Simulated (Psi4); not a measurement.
# HF/cc-pVQZ (density fitting, sweep point 6) run of CH4BCl (SMILES CBCl)

Aim: the energy change on altering one bond length of CH4BCl at HF/cc-pVQZ (density fitting, sweep point 6), from 2 runs. 

The results are computed with Psi4 1.11.

### 1 The molecule

CH4BCl has 7 atoms, charge 0, and is taken as a singlet. As SMILES, `CBCl`. The shape is that of a PBE0-D4/def2-TZVP optimisation.

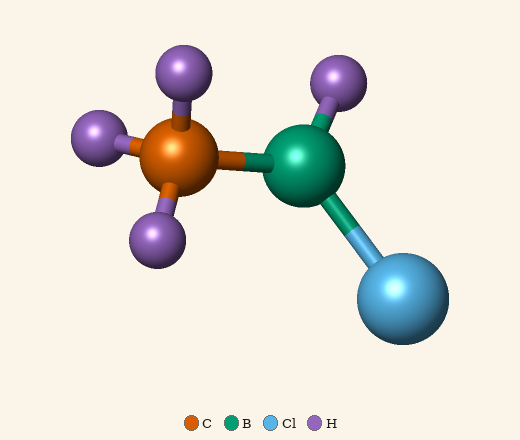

Viewed from a chosen angle; carbon orange, boron teal, chlorine blue, hydrogen purple.

### 2 A single-point energy at HF/cc-pVQZ (density fitting, sweep point 6)

job.py reads:

```python
import psi4

psi4.set_memory('1600 MB')
psi4.set_num_threads(1)
psi4.set_output_file('ch4bcl.out', False)

m = psi4.geometry("""
C     -0.618500     0.323300    -0.126800
B      0.777600    -0.313900     0.078200
Cl     0.975400    -1.856900     0.880400
H     -1.454000    -0.274000     0.237800
H     -0.767500     0.541800    -1.191000
H     -0.637600     1.302900     0.367500
H      1.785800     0.208800    -0.291700
symmetry c1
""")

psi4.set_options({
    'basis': 'cc-pVQZ',
    'reference': 'rhf',
    'puream': True,
    'scf_type': 'df',
})

e_tot = psi4.energy("hf")
print(f'total energy {e_tot:.8f} hartree = {e_tot * 27.211386:.5f} eV')
```

Launch:

```
python job.py
```

ch4bcl.out:

```text
[...]
  Running in c1 symmetry.
[...]
  Nuclear repulsion =   83.586605246214631
[...]
  Multiplicity = 1
[...]
  Nalpha       = 16
  Nbeta        = 16
[...]
    Number of basis functions: 289
[...]
   @DF-RHF iter   1:  -524.38248647165631   -5.59920e-01   1.37863e-03 DIIS/ADIIS
[...]
   @DF-RHF iter   7:  -524.47355954535863   -5.20320e-07   7.19780e-07 DIIS
[...]
    Orbital Energies [Eh]
    ---------------------
    Doubly Occupied:
       1A   -104.827277     2A    -11.209443     3A    -10.555203
       4A     -8.021989     5A     -8.021114     6A     -8.020722
       7A     -7.652903     8A     -1.108807     9A     -0.963593
      10A     -0.674442    11A     -0.594083    12A     -0.562758
      13A     -0.532308    14A     -0.504753    15A     -0.475275
      16A     -0.432150
[...]
  @DF-RHF Final Energy:  -524.47355954535863
   => Energetics <=
    Nuclear Repulsion Energy =             83.5866052462146314
    One-Electron Energy =                -887.8067337079029357
    Two-Electron Energy =                 279.7465689163296929
    Total Energy =                       -524.4735595453586257
[...]
 Multipole Moments:
 ------------------------------------------------------------------------------------
     Multipole            Electronic (a.u.)      Nuclear  (a.u.)        Total (a.u.)
 ------------------------------------------------------------------------------------
 L = 1.  Multiply by 2.5417464519 to convert [e a0] to [Debye]
 Dipole X            :          3.4244543           -3.6769327           -0.2524784
 Dipole Y            :         -5.0711261            5.5696804            0.4985542
 Dipole Z            :          2.3510162           -2.5899779           -0.2389617
 Magnitude           :                                                    0.6077864
[...]
```

On the terminal:

```text
total energy -524.47355955 hartree = -14271.65248 eV
```

Wall time 11 s (1 thread of AMD EPYC 7R43 (Zen 3), shared host); peak memory 0.74 GiB.

### 3 The distorted shape, same level

ch4bcl.py reads:

```python
import psi4

psi4.set_memory(1600000000)
psi4.set_num_threads(1)
psi4.core.set_output_file('ch4bcl.out', False)

molecule = psi4.geometry("""
0 1
C     -0.588698     0.279597     0.086056
B      0.807402    -0.357603     0.291056
Cl     1.005202    -1.900603     1.093256
H     -1.424198    -0.317703     0.450656
H     -0.767500     0.541800    -1.191000
H     -0.607798     1.259197     0.580356
H      1.815602     0.165097    -0.078844
units angstrom
symmetry c1
""")

psi4.set_options({
    'basis': 'cc-pVQZ',
    'reference': 'rhf',
    'puream': True,
    'scf_type': 'df',
})

e_tot, wfn = psi4.energy("scf", molecule=molecule, return_wfn=True)
print(f'scf energy: {e_tot:.10f} Eh')
```

Launch:

```
python ch4bcl.py
```

ch4bcl.out:

```text
[...]
  Running in c1 symmetry.
[...]
  Nuclear repulsion =   82.843254642682624
[...]
  Multiplicity = 1
[...]
  Nalpha       = 16
  Nbeta        = 16
[...]
    Number of basis functions: 289
[...]
   @DF-RHF iter   1:  -524.35875874181227   -6.38458e-01   1.33660e-03 DIIS/ADIIS
[...]
   @DF-RHF iter   7:  -524.45128304148227   -5.55585e-07   7.32914e-07 DIIS
[...]
    Orbital Energies [Eh]
    ---------------------
    Doubly Occupied:
       1A   -104.828670     2A    -11.234109     3A    -10.556570
       4A     -8.023356     5A     -8.022474     6A     -8.022087
       7A     -7.654602     8A     -1.110000     9A     -0.948463
      10A     -0.674208    11A     -0.592909    12A     -0.539553
      13A     -0.532923    14A     -0.494816    15A     -0.473087
      16A     -0.433420
[...]
  @DF-RHF Final Energy:  -524.45128304148227
   => Energetics <=
    Nuclear Repulsion Energy =             82.8432546426826235
    One-Electron Energy =                -886.3066206369467182
    Two-Electron Energy =                 279.0120829527818387
    Total Energy =                       -524.4512830414822702
[...]
 Multipole Moments:
 ------------------------------------------------------------------------------------
     Multipole            Electronic (a.u.)      Nuclear  (a.u.)        Total (a.u.)
 ------------------------------------------------------------------------------------
 L = 1.  Multiply by 2.5417464519 to convert [e a0] to [Debye]
 Dipole X            :          3.4567456           -3.7039602           -0.2472146
 Dipole Y            :         -5.1268760            5.6093147            0.4824387
 Dipole Z            :          2.6106431           -2.7830173           -0.1723742
 Magnitude           :                                                    0.5688366
[...]
```

The script printed:

```text
scf energy: -524.4512830415 Eh
```

Wall time 11 s (1 thread of AMD EPYC 7R43 (Zen 3), shared host); peak memory 0.74 GiB.

### 4 Outcome

Level: HF/cc-pVQZ (density fitting, sweep point 6).

```
                                                         quantity          value
                                        first shape: total energy  -524.47356 Eh
                                       first shape: dipole moment         1.54 D
                                         first shape: HOMO energy      -11.76 eV
                                         first shape: LUMO energy        2.40 eV
                                       first shape: HOMO–LUMO gap       14.16 eV
                                    distorted shape: total energy  -524.45128 Eh
                                   distorted shape: dipole moment         1.45 D
                                     distorted shape: HOMO energy      -11.79 eV
                                     distorted shape: LUMO energy        2.30 eV
                                   distorted shape: HOMO–LUMO gap       14.09 eV
energy change with the C1–H5 bond stretched from 1.097 to 1.316 Å       0.606 eV
```

**Reading.** With the C1–H5 bond stretched from 1.097 to 1.316 Å the energy rises by 0.61 eV (14.0 kcal/mol). The first shape isn't relaxed at this level, so the change isn't measured from a minimum.
